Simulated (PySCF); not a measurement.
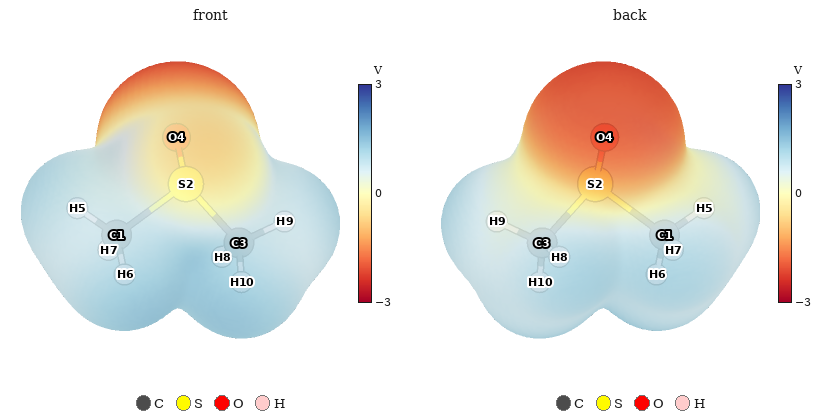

Figure 1: C$_{2}$H$_{6}$OS (dimethyl sulfoxide). The molecular electrostatic potential painted on the density surface at 0.002 e/bohr³, seen from the front and from behind; the colour scale runs from red (negative) to blue (positive).

Geometry: GFN2-xTB.

All numbers below come from PBE0/def2-SVPD, SCF density, gas phase in PySCF 2.14.0.

```xyz
10

C    -1.2856    0.1557   -0.4699
S    -0.0786   -1.0606    0.2312
C     1.3721    0.0830    0.1057
O    -0.3910   -1.1600    1.6554
H    -2.2675   -0.3059   -0.4480
H    -1.0006    0.3761   -1.4922
H    -1.2909    1.0531    0.1388
H     1.1754    0.9829    0.6776
H     2.2338   -0.4312    0.5189
H     1.5418    0.3116   -0.9400
```

Question: Describe the electrostatic potential map.

Answer: The most negative region (about −2.1 V) lies over O4, the most positive (about +1.4 V) over S2, H6 and H10. O4 is a likely acceptor of a hydrogen bond.

Question: How polar is the molecule by this calculation?

Answer: Its dipole moment is 3.92 D.

The TDDFT PBE0/def2-SVPD run behind this (10 atoms in its input) took 9.9 s (wall time) on one thread of Arm Neoverse V2, with a peak memory of 0.57 GiB. The host was shared with other jobs, which can slow a run.
